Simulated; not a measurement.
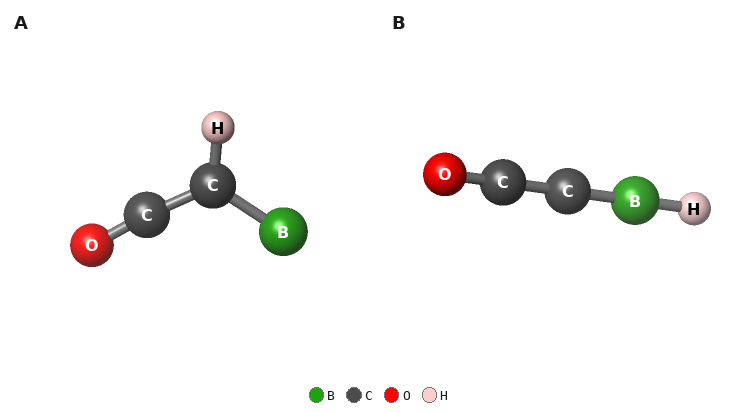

2 stationary structures of one formula. Geometries: PBE0-D4/def2-TZVP. Electronic energies: RHF-CCSD(T) (frozen core)/def2-TZVPP, without zero-point energy. No frequency run is at hand to confirm each as a minimum.

Rank them by energy, lowest first.

Answer. B is lowest (C∞v); A lies 43.5 kcal/mol above it (Cs).

Of two timed runs behind this (CCSD(T)/def2-TZVPP), the shorter needed 6 s of wall time and the longer 11 s, on 2 threads of Intel Xeon Platinum 8223CL. Shared hosts; development build.
